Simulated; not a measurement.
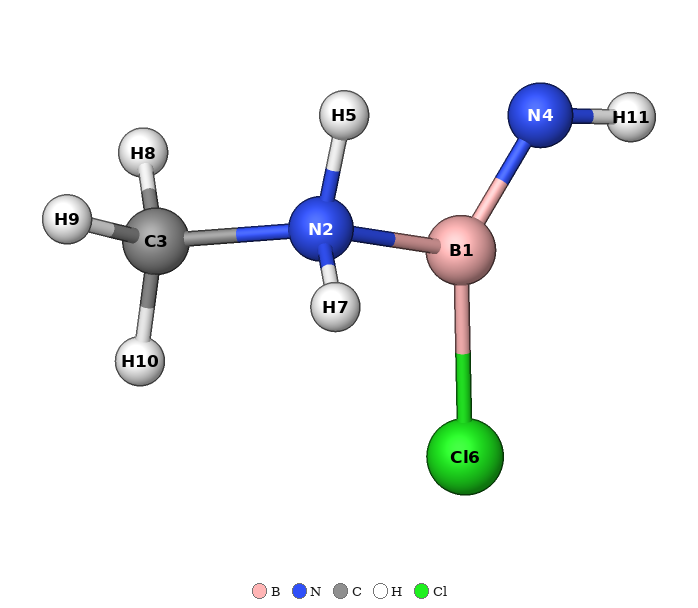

Harmonic vibrations computed with RKS PBE0-D4/def2-TZVP at a stationary point of the same level.

### How many imaginary frequencies does it have?

A minimum: no imaginary frequency, and the lowest mode lies at 70 cm⁻¹.

### List the wavenumbers.

27 modes: 70, 188, 205, 319, 356, 540, 563, 730, 772, 825, 950, 1044, 1078, 1113, 1292, 1346, 1448, 1496, 1502, 1600, 1625, 3080, 3169, 3185, 3460, 3538, 3615 cm⁻¹.

Run time: a run of the PBE0-D4/def2-TZVP vibrational analysis behind this (11 atoms in its input) took 2.1 min (wall time) on 4 threads of Arm Neoverse V2. The host was shared, so the time is rough. The program was a development build.
